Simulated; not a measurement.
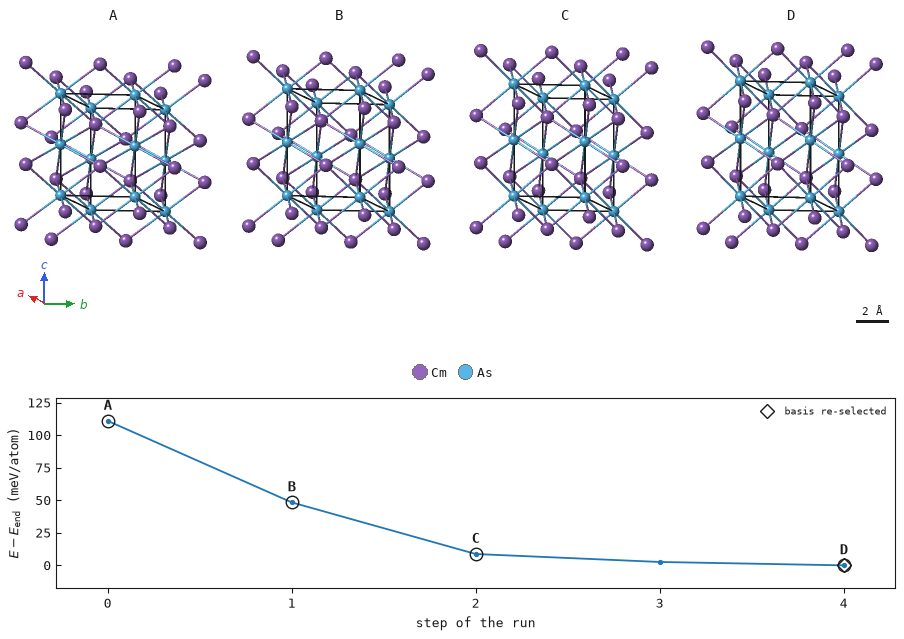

Frames of a relaxation of solid CmAs (built on the antiNiAs type) (coarse preliminary run), marked on the history of the run. Style: ball-and-stick. Shown: the cell of the calculation, from a free direction.

Level of theory: DFT PBEsol, scalar-relativistic, plane waves, PAW.

The input:
```yaml
crystal:
  lattice:
    - [4.749803801, 0.0, 0.0]
    - [-2.3749019005, 4.1134507547, 0.0]
    - [0.0, 0.0, 6.6200636563]
  atoms:
    - { symbol: Cm, position: [0.3333333333, 0.6666666667, 0.25], spin: 7.46 }
    - { symbol: Cm, position: [0.6666666667, 0.3333333333, 0.75], spin: 7.46 }
    - { symbol: As, position: [0.0, 0.0, 0.0] }
    - { symbol: As, position: [0.0, 0.0, 0.5] }
basis:
  ecutwfc: 420
  ecutrho_ratio: 4
kpoints:
  mp_grid: { grid: [6, 6, 4] }
hamiltonian:
  xc: pbesol
scf:
  occupations: { method: gaussian, width: 0.05 }
  lower_state_search: "off"
output:
  forces: true
  stress: true
  eigenvalues: true
  populations: true
magnetization:
  spin_polarized: true
relax:
  f_tol: 0.04
  max_steps: 40
  cell: { stress_tol: 0.4, fix: [volume] }
checkpoint:
  read: start.run
  write: ck
  compress: false
  write_wavefunctions: false
  write_every: 100000
```

Run as
```bash
dft run input.yaml --threads 4 --pin off --max-ram 4096MiB --backend cpu --events-out ev --progress --plain --runs-dir out
```

Q: What happens along the run?

A: The atoms keep their places relative to the cell (all moves are under 0.005 Å). The drawn cell changes at constant volume: a = b 4.750 → 4.468 Å (−5.9 %), c 6.620 → 7.481 Å (+13.0 %). Some distances before and after: As3–As4 3.310 → 3.741 Å, Cm1–As3 3.203 → 3.186 Å. Bond angles that change, for instance: As3–Cm1–As4 62.2° → 71.9°, Cm1–As3–Cm1 95.7° → 89.0°, As3–Cm1–As3 95.7° → 89.0°. The space group stays P6_3/mmc (No. 194). The energy falls by 111 meV per atom in 3 accepted moves (4 points after the start). All forces vanish by symmetry, so only the cell relaxes. The pressure goes from −11.80 to −11.63 GPa. The SCF was repeated once at an unchanged geometry on a basis and grid sized afresh for the cell, which shifted the energy by 2.6 meV per atom at most. The run may lie on a higher electronic state than the lowest, so the end point isn't shown to be the ground-state structure. From step 0 to 1: energy −62.6 meV per atom. From step 1 to 2: energy −39.7 meV per atom. From step 2 to 4: energy −8.7 meV per atom.

```csv
step,"E − E(0), meV/atom","pressure, GPa",note
0,0.00,-11.80,
1,-62.63,-11.51,
2,-102.32,-11.63,
3,-108.43,-11.81,
4,-111.03,-11.63,"same geometry, new basis"
```

A run of the PBEsol fixed-volume relaxation behind this (4 atoms in its input) took 26 s of wall time on 4 threads of Intel Xeon Platinum 8488C (Sapphire Rapids). The host was shared with other jobs. The program was a development build.
